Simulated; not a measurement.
## Run report: CH8Si, molecular dynamics (part 1 of 3)

- system: CH8Si
- method: RKS PBE-D4/6-31G*

It belongs to a series of runs on one base structure; here: dynamics from the highest image of the converged band. Figures and captions count atoms from 1; the log counts them from 0 in places.

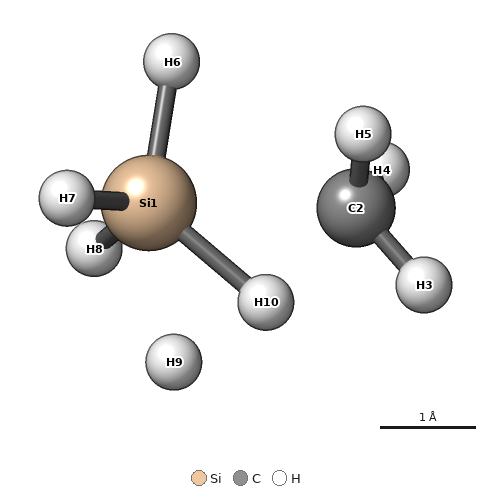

Fig. 1: The structure as given in the input (ball-and-stick view, seen at a tilt; atoms are numbered from 1 in the order of the input). Bond lengths as drawn: C–H 1.10 to 1.11 Å and H–Si 1.50 to 1.65 Å.

Key numbers:

```csv
quantity,value
outcome,finished
mean temperature over the second half,3113 K
trajectory,"200 steps, 100 fs"
ensemble,nve
temperature in the input,300.0 K
time step,0.5 fs
potential energy (last step),−9037.5557 eV
mean-field energy (last step),−9037.4888 eV
largest force (length of the vector) (last step),3.629 eV/Å
hardware,"1 thread of Arm Neoverse V1, 24 GiB of memory available, shared host"
wall time,4.4 min
peak memory,0.095 GiB
```

Remarks:

So short a trajectory is not equilibrated.

Input file:
```yaml
crystal:
  periodic: [false, false, false]
  atoms:
    - { symbol: Si, position_ang: [-0.254448, 0.066939, 0.031754] }
    - { symbol: C, position_ang: [-0.068756, 0.038172, 2.220951] }
    - { symbol: H, position_ang: [-0.812797, 0.039704, 3.043989] }
    - { symbol: H, position_ang: [0.532367, -0.880387, 2.300433] }
    - { symbol: H, position_ang: [0.561814, 0.934387, 2.32326] }
    - { symbol: H, position_ang: [1.27934, 0.045363, 0.072491] }
    - { symbol: H, position_ang: [-0.532404, 1.378541, -0.64502] }
    - { symbol: H, position_ang: [-0.568403, -1.222629, -0.670567] }
    - { symbol: H, position_ang: [-1.922419, 0.083098, 0.518715] }
    - { symbol: H, position_ang: [-1.179695, 0.064711, 1.403695] }
basis:
  gaussian: { orbitals: "6-31G*" }
hamiltonian:
  xc: pbe
  dispersion: d4
md:
  timestep: 0.5
  n_steps: 200
  ensemble: nve
  temperature: 300.0
  initial_velocities: maxwell_boltzmann
  seed: 2461
```

Launched with:
```bash
dft run input.yaml --threads 1 --pin off --max-ram 2048MiB --backend cpu --events-out ev --progress --plain --runs-dir out
```

The program's output:
```
Engine: dft, aarch64-unknown-linux-gnu
Functional definition: PBE
  parameter kappa = 0.804
  parameter beta = 0.06672455060314922
  exchange = pbe_x(kappa = kappa, mu = beta*pi^2/3)
  correlation = pbe_c(beta = beta)
614 factors; integrals over basis functions are off by at most 7.6e-4 eV
mean field evaluation 1: about -9029.8171 eV, gradient 4.4e1 eV
mean field evaluation 2: about -9022.7500 eV, gradient 6.3e1 eV
mean field evaluation 4: about -9034.4954 eV, gradient 1.5e0 eV
mean field evaluation 8: about -9034.5002 eV, gradient 6.3e-2 eV
mean field -9034.50020014 eV, -332.0117585511 hartree, gradient 2.0e-5 eV, S^2 0.000000; 0 other end points of the search recorded, 0 dependent functions left out
the calculation of the forces begins
reference -9034.50022826 eV, -332.0117595843 hartree; 14, 14 occupied and 36, 36 virtual orbitals, 614 factors
md step     0: t =     0.00 fs  T =   300.0 K  F+E_penalty+E_count = -9034.64008453 eV  E_kin = 0.310224 eV  conserved = -9034.32986053 eV  (23 SCF iters)
these checks for a lower state are left out or cut short: starts, cluster_reference, orbital_swaps, neighbouring_geometries, increment
614 factors; integrals over basis functions are off by at most 7.5e-4 eV
mean field evaluation 16: about -9034.4938 eV, gradient 8.9e-1 eV
mean field -9034.48992651 eV, -332.0113810020 hartree, gradient 3.5e-5 eV, S^2 0.000000; 0 other end points of the search recorded, 0 dependent functions left out
the calculation of the forces begins
reference -9034.48995462 eV, -332.0113820351 hartree; 14, 14 occupied and 36, 36 virtual orbitals, 614 factors
md step     1: t =     0.50 fs  T =   290.0 K  F+E_penalty+E_count = -9034.62957877 eV  E_kin = 0.299877 eV  conserved = -9034.32970149 eV  (22 SCF iters)
[... from here on the SCF iterations and repeated set-up lines of each step are left out, up to the last step ...]
md step     2: t =     1.00 fs  T =   262.7 K  F+E_penalty+E_count = -9034.60091668 eV  E_kin = 0.271661 eV  conserved = -9034.32925613 eV  (22 SCF iters)
md step     3: t =     1.50 fs  T =   224.8 K  F+E_penalty+E_count = -9034.56113486 eV  E_kin = 0.232483 eV  conserved = -9034.32865228 eV  (22 SCF iters)
md step     4: t =     2.00 fs  T =   185.3 K  F+E_penalty+E_count = -9034.51973393 eV  E_kin = 0.191662 eV  conserved = -9034.32807178 eV  (22 SCF iters)
md step     5: t =     2.50 fs  T =   152.9 K  F+E_penalty+E_count = -9034.48582802 eV  E_kin = 0.158137 eV  conserved = -9034.32769108 eV  (22 SCF iters)
md step     6: t =     3.00 fs  T =   133.3 K  F+E_penalty+E_count = -9034.46540993 eV  E_kin = 0.137802 eV  conserved = -9034.32760842 eV  (20 SCF iters)
md step     7: t =     3.50 fs  T =   127.7 K  F+E_penalty+E_count = -9034.45982239 eV  E_kin = 0.132017 eV  conserved = -9034.32780496 eV  (20 SCF iters)
md step     8: t =     4.00 fs  T =   133.3 K  F+E_penalty+E_count = -9034.46601092 eV  E_kin = 0.137841 eV  conserved = -9034.32816960 eV  (22 SCF iters)
md step     9: t =     4.50 fs  T =   144.7 K  F+E_penalty+E_count = -9034.47820706 eV  E_kin = 0.149644 eV  conserved = -9034.32856347 eV  (22 SCF iters)
md step    10: t =     5.00 fs  T =   155.9 K  F+E_penalty+E_count = -9034.49009997 eV  E_kin = 0.161228 eV  conserved = -9034.32887242 eV  (22 SCF iters)
md step    11: t =     5.50 fs  T =   162.1 K  F+E_penalty+E_count = -9034.49668618 eV  E_kin = 0.167662 eV  conserved = -9034.32902393 eV  (22 SCF iters)
md step    12: t =     6.00 fs  T =   161.0 K  F+E_penalty+E_count = -9034.49548974 eV  E_kin = 0.166509 eV  conserved = -9034.32898110 eV  (22 SCF iters)
md step    13: t =     6.50 fs  T =   153.2 K  F+E_penalty+E_count = -9034.48717534 eV  E_kin = 0.158433 eV  conserved = -9034.32874257 eV  (22 SCF iters)
md step    14: t =     7.00 fs  T =   142.3 K  F+E_penalty+E_count = -9034.47553876 eV  E_kin = 0.147183 eV  conserved = -9034.32835546 eV  (22 SCF iters)
md step    15: t =     7.50 fs  T =   134.2 K  F+E_penalty+E_count = -9034.46670380 eV  E_kin = 0.138779 eV  conserved = -9034.32792513 eV  (21 SCF iters)
md step    16: t =     8.00 fs  T =   135.2 K  F+E_penalty+E_count = -9034.46743195 eV  E_kin = 0.139837 eV  conserved = -9034.32759503 eV  (21 SCF iters)
md step    17: t =     8.50 fs  T =   150.3 K  F+E_penalty+E_count = -9034.48289530 eV  E_kin = 0.155405 eV  conserved = -9034.32749046 eV  (21 SCF iters)
md step    18: t =     9.00 fs  T =   181.0 K  F+E_penalty+E_count = -9034.51477861 eV  E_kin = 0.187123 eV  conserved = -9034.32765581 eV  (21 SCF iters)
md step    19: t =     9.50 fs  T =   224.9 K  F+E_penalty+E_count = -9034.56063187 eV  E_kin = 0.232596 eV  conserved = -9034.32803545 eV  (21 SCF iters)
md step    20: t =    10.00 fs  T =   276.8 K  F+E_penalty+E_count = -9034.61475476 eV  E_kin = 0.286241 eV  conserved = -9034.32851412 eV  (21 SCF iters)
md step    21: t =    10.50 fs  T =   329.8 K  F+E_penalty+E_count = -9034.67002484 eV  E_kin = 0.341043 eV  conserved = -9034.32898215 eV  (23 SCF iters)
md step    22: t =    11.00 fs  T =   377.5 K  F+E_penalty+E_count = -9034.71970329 eV  E_kin = 0.390328 eV  conserved = -9034.32937507 eV  (21 SCF iters, 3 dispersion substeps)
md step    23: t =    11.50 fs  T =   414.8 K  F+E_penalty+E_count = -9034.75860627 eV  E_kin = 0.428944 eV  conserved = -9034.32966192 eV  (21 SCF iters, 3 dispersion substeps)
md step    24: t =    12.00 fs  T =   439.0 K  F+E_penalty+E_count = -9034.78373972 eV  E_kin = 0.453936 eV  conserved = -9034.32980335 eV  (21 SCF iters, 3 dispersion substeps)
md step    25: t =    12.50 fs  T =   449.9 K  F+E_penalty+E_count = -9034.79497268 eV  E_kin = 0.465263 eV  conserved = -9034.32970960 eV  (21 SCF iters, 3 dispersion substeps)
md step    26: t =    13.00 fs  T =   451.6 K  F+E_penalty+E_count = -9034.79627823 eV  E_kin = 0.467024 eV  conserved = -9034.32925473 eV  (21 SCF iters, 3 dispersion substeps)
md step    27: t =    13.50 fs  T =   453.4 K  F+E_penalty+E_count = -9034.79725049 eV  E_kin = 0.468854 eV  conserved = -9034.32839677 eV  (21 SCF iters, 3 dispersion substeps)
md step    28: t =    14.00 fs  T =   469.7 K  F+E_penalty+E_count = -9034.81310114 eV  E_kin = 0.485721 eV  conserved = -9034.32738028 eV  (21 SCF iters, 3 dispersion substeps)
md step    29: t =    14.50 fs  T =   516.0 K  F+E_penalty+E_count = -9034.86038783 eV  E_kin = 0.533586 eV  conserved = -9034.32680212 eV  (21 SCF iters, 3 dispersion substeps)
md step    30: t =    15.00 fs  T =   600.3 K  F+E_penalty+E_count = -9034.94801350 eV  E_kin = 0.620765 eV  conserved = -9034.32724804 eV  (22 SCF iters, 3 dispersion substeps)
md step    31: t =    15.50 fs  T =   715.9 K  F+E_penalty+E_count = -9035.06894845 eV  E_kin = 0.740253 eV  conserved = -9034.32869544 eV  (22 SCF iters, 3 dispersion substeps)
md step    32: t =    16.00 fs  T =   841.8 K  F+E_penalty+E_count = -9035.20089838 eV  E_kin = 0.870496 eV  conserved = -9034.33040252 eV  (22 SCF iters, 3 dispersion substeps)
md step    33: t =    16.50 fs  T =   953.3 K  F+E_penalty+E_count = -9035.31728093 eV  E_kin = 0.985784 eV  conserved = -9034.33149705 eV  (22 SCF iters, 3 dispersion substeps)
md step    34: t =    17.00 fs  T =  1033.5 K  F+E_penalty+E_count = -9035.40030087 eV  E_kin = 1.068719 eV  conserved = -9034.33158183 eV  (22 SCF iters, 3 dispersion substeps)
md step    35: t =    17.50 fs  T =  1079.7 K  F+E_penalty+E_count = -9035.44736413 eV  E_kin = 1.116544 eV  conserved = -9034.33082059 eV  (22 SCF iters, 3 dispersion substeps)
md step    36: t =    18.00 fs  T =  1101.9 K  F+E_penalty+E_count = -9035.46911379 eV  E_kin = 1.139446 eV  conserved = -9034.32966759 eV  (22 SCF iters, 3 dispersion substeps)
md step    37: t =    18.50 fs  T =  1116.1 K  F+E_penalty+E_count = -9035.48275445 eV  E_kin = 1.154171 eV  conserved = -9034.32858326 eV  (22 SCF iters, 3 dispersion substeps)
md step    38: t =    19.00 fs  T =  1138.3 K  F+E_penalty+E_count = -9035.50496029 eV  E_kin = 1.177092 eV  conserved = -9034.32786822 eV  (22 SCF iters, 3 dispersion substeps)
md step    39: t =    19.50 fs  T =  1179.3 K  F+E_penalty+E_count = -9035.54705864 eV  E_kin = 1.219446 eV  conserved = -9034.32761288 eV  (21 SCF iters, 3 dispersion substeps)
md step    40: t =    20.00 fs  T =  1243.3 K  F+E_penalty+E_count = -9035.61338165 eV  E_kin = 1.285639 eV  conserved = -9034.32774270 eV  (21 SCF iters, 3 dispersion substeps)
md step    41: t =    20.50 fs  T =  1328.8 K  F+E_penalty+E_count = -9035.70218437 eV  E_kin = 1.374067 eV  conserved = -9034.32811751 eV  (21 SCF iters, 3 dispersion substeps)
md step    42: t =    21.00 fs  T =  1430.3 K  F+E_penalty+E_count = -9035.80769408 eV  E_kin = 1.479077 eV  conserved = -9034.32861758 eV  (21 SCF iters, 3 dispersion substeps)
md step    43: t =    21.50 fs  T =  1540.3 K  F+E_penalty+E_count = -9035.92200992 eV  E_kin = 1.592843 eV  conserved = -9034.32916677 eV  (23 SCF iters, 3 dispersion substeps)
md step    44: t =    22.00 fs  T =  1650.5 K  F+E_penalty+E_count = -9036.03642915 eV  E_kin = 1.706724 eV  conserved = -9034.32970471 eV  (21 SCF iters, 3 dispersion substeps)
md step    45: t =    22.50 fs  T =  1752.7 K  F+E_penalty+E_count = -9036.14254236 eV  E_kin = 1.812394 eV  conserved = -9034.33014834 eV  (21 SCF iters, 3 dispersion substeps)
md step    46: t =    23.00 fs  T =  1840.5 K  F+E_penalty+E_count = -9036.23361877 eV  E_kin = 1.903240 eV  conserved = -9034.33037892 eV  (21 SCF iters, 3 dispersion substeps)
md step    47: t =    23.50 fs  T =  1911.0 K  F+E_penalty+E_count = -9036.30643453 eV  E_kin = 1.976162 eV  conserved = -9034.33027283 eV  (21 SCF iters, 3 dispersion substeps)
md step    48: t =    24.00 fs  T =  1966.3 K  F+E_penalty+E_count = -9036.36305872 eV  E_kin = 2.033281 eV  conserved = -9034.32977817 eV  (21 SCF iters, 3 dispersion substeps)
md step    49: t =    24.50 fs  T =  2013.8 K  F+E_penalty+E_count = -9036.41141903 eV  E_kin = 2.082394 eV  conserved = -9034.32902510 eV  (21 SCF iters, 3 dispersion substeps)
md step    50: t =    25.00 fs  T =  2064.3 K  F+E_penalty+E_count = -9036.46307736 eV  E_kin = 2.134694 eV  conserved = -9034.32838290 eV  (20 SCF iters, 3 dispersion substeps)
md step    51: t =    25.50 fs  T =  2126.8 K  F+E_penalty+E_count = -9036.52761155 eV  E_kin = 2.199305 eV  conserved = -9034.32830640 eV  (21 SCF iters, 3 dispersion substeps)
md step    52: t =    26.00 fs  T =  2202.0 K  F+E_penalty+E_count = -9036.60604460 eV  E_kin = 2.277075 eV  conserved = -9034.32896945 eV  (21 SCF iters, 3 dispersion substeps)
md step    53: t =    26.50 fs  T =  2280.8 K  F+E_penalty+E_count = -9036.68851776 eV  E_kin = 2.358487 eV  conserved = -9034.33003027 eV  (21 SCF iters, 3 dispersion substeps)
md step    54: t =    27.00 fs  T =  2348.5 K  F+E_penalty+E_count = -9036.75934902 eV  E_kin = 2.428497 eV  conserved = -9034.33085188 eV  (21 SCF iters, 3 dispersion substeps)
md step    55: t =    27.50 fs  T =  2393.8 K  F+E_penalty+E_count = -9036.80635273 eV  E_kin = 2.475384 eV  conserved = -9034.33096904 eV  (21 SCF iters, 3 dispersion substeps)
md step    56: t =    28.00 fs  T =  2415.1 K  F+E_penalty+E_count = -9036.82779103 eV  E_kin = 2.497437 eV  conserved = -9034.33035420 eV  (21 SCF iters, 3 dispersion substeps)
md step    57: t =    28.50 fs  T =  2421.1 K  F+E_penalty+E_count = -9036.83294735 eV  E_kin = 2.503596 eV  conserved = -9034.32935134 eV  (21 SCF iters, 3 dispersion substeps)
md step    58: t =    29.00 fs  T =  2426.0 K  F+E_penalty+E_count = -9036.83708018 eV  E_kin = 2.508645 eV  conserved = -9034.32843526 eV  (21 SCF iters, 3 dispersion substeps)
md step    59: t =    29.50 fs  T =  2443.0 K  F+E_penalty+E_count = -9036.85427404 eV  E_kin = 2.526309 eV  conserved = -9034.32796505 eV  (21 SCF iters, 3 dispersion substeps)
md step    60: t =    30.00 fs  T =  2479.4 K  F+E_penalty+E_count = -9036.89192467 eV  E_kin = 2.563885 eV  conserved = -9034.32803954 eV  (21 SCF iters, 3 dispersion substeps)
md step    61: t =    30.50 fs  T =  2534.2 K  F+E_penalty+E_count = -9036.94908686 eV  E_kin = 2.620576 eV  conserved = -9034.32851095 eV  (21 SCF iters, 3 dispersion substeps)
md step    62: t =    31.00 fs  T =  2600.8 K  F+E_penalty+E_count = -9037.01854386 eV  E_kin = 2.689416 eV  conserved = -9034.32912790 eV  (21 SCF iters, 3 dispersion substeps)
md step    63: t =    31.50 fs  T =  2669.9 K  F+E_penalty+E_count = -9037.09055048 eV  E_kin = 2.760861 eV  conserved = -9034.32968997 eV  (21 SCF iters, 3 dispersion substeps)
md step    64: t =    32.00 fs  T =  2732.7 K  F+E_penalty+E_count = -9037.15596374 eV  E_kin = 2.825851 eV  conserved = -9034.33011270 eV  (21 SCF iters, 3 dispersion substeps)
md step    65: t =    32.50 fs  T =  2782.5 K  F+E_penalty+E_count = -9037.20772039 eV  E_kin = 2.877324 eV  conserved = -9034.33039659 eV  (22 SCF iters, 3 dispersion substeps)
md step    66: t =    33.00 fs  T =  2814.6 K  F+E_penalty+E_count = -9037.24105219 eV  E_kin = 2.910501 eV  conserved = -9034.33055166 eV  (21 SCF iters, 3 dispersion substeps)
md step    67: t =    33.50 fs  T =  2826.6 K  F+E_penalty+E_count = -9037.25349521 eV  E_kin = 2.922955 eV  conserved = -9034.33054025 eV  (21 SCF iters, 3 dispersion substeps)
md step    68: t =    34.00 fs  T =  2819.2 K  F+E_penalty+E_count = -9037.24553443 eV  E_kin = 2.915268 eV  conserved = -9034.33026626 eV  (21 SCF iters, 3 dispersion substeps)
md step    69: t =    34.50 fs  T =  2797.0 K  F+E_penalty+E_count = -9037.22199843 eV  E_kin = 2.892365 eV  conserved = -9034.32963352 eV  (21 SCF iters, 3 dispersion substeps)
md step    70: t =    35.00 fs  T =  2770.2 K  F+E_penalty+E_count = -9037.19328776 eV  E_kin = 2.864617 eV  conserved = -9034.32867111 eV  (21 SCF iters, 3 dispersion substeps)
md step    71: t =    35.50 fs  T =  2753.1 K  F+E_penalty+E_count = -9037.17458065 eV  E_kin = 2.846920 eV  conserved = -9034.32766091 eV  (21 SCF iters, 3 dispersion substeps)
md step    72: t =    36.00 fs  T =  2760.1 K  F+E_penalty+E_count = -9037.18130752 eV  E_kin = 2.854200 eV  conserved = -9034.32710761 eV  (21 SCF iters, 3 dispersion substeps)
md step    73: t =    36.50 fs  T =  2798.8 K  F+E_penalty+E_count = -9037.22160474 eV  E_kin = 2.894168 eV  conserved = -9034.32743678 eV  (21 SCF iters, 3 dispersion substeps)
md step    74: t =    37.00 fs  T =  2864.0 K  F+E_penalty+E_count = -9037.29022170 eV  E_kin = 2.961612 eV  conserved = -9034.32861016 eV  (21 SCF iters, 3 dispersion substeps)
md step    75: t =    37.50 fs  T =  2939.0 K  F+E_penalty+E_count = -9037.36925831 eV  E_kin = 3.039191 eV  conserved = -9034.33006719 eV  (21 SCF iters, 3 dispersion substeps)
md step    76: t =    38.00 fs  T =  3003.0 K  F+E_penalty+E_count = -9037.43645849 eV  E_kin = 3.105361 eV  conserved = -9034.33109758 eV  (21 SCF iters, 3 dispersion substeps)
md step    77: t =    38.50 fs  T =  3040.9 K  F+E_penalty+E_count = -9037.47576710 eV  E_kin = 3.144482 eV  conserved = -9034.33128477 eV  (21 SCF iters, 3 dispersion substeps)
md step    78: t =    39.00 fs  T =  3049.1 K  F+E_penalty+E_count = -9037.48369752 eV  E_kin = 3.153016 eV  conserved = -9034.33068162 eV  (21 SCF iters, 3 dispersion substeps)
md step    79: t =    39.50 fs  T =  3035.6 K  F+E_penalty+E_count = -9037.46876424 eV  E_kin = 3.139070 eV  conserved = -9034.32969384 eV  (21 SCF iters, 3 dispersion substeps)
md step    80: t =    40.00 fs  T =  3014.0 K  F+E_penalty+E_count = -9037.44554409 eV  E_kin = 3.116726 eV  conserved = -9034.32881821 eV  (22 SCF iters, 3 dispersion substeps)
md step    81: t =    40.50 fs  T =  2996.7 K  F+E_penalty+E_count = -9037.42725544 eV  E_kin = 3.098876 eV  conserved = -9034.32837941 eV  (21 SCF iters, 3 dispersion substeps)
md step    82: t =    41.00 fs  T =  2990.5 K  F+E_penalty+E_count = -9037.42079108 eV  E_kin = 3.092389 eV  conserved = -9034.32840181 eV  (21 SCF iters, 3 dispersion substeps)
md step    83: t =    41.50 fs  T =  2995.4 K  F+E_penalty+E_count = -9037.42613522 eV  E_kin = 3.097452 eV  conserved = -9034.32868275 eV  (21 SCF iters, 3 dispersion substeps)
md step    84: t =    42.00 fs  T =  3007.7 K  F+E_penalty+E_count = -9037.43918669 eV  E_kin = 3.110204 eV  conserved = -9034.32898276 eV  (21 SCF iters, 3 dispersion substeps)
md step    85: t =    42.50 fs  T =  3023.1 K  F+E_penalty+E_count = -9037.45527932 eV  E_kin = 3.126107 eV  conserved = -9034.32917262 eV  (21 SCF iters, 3 dispersion substeps)
```
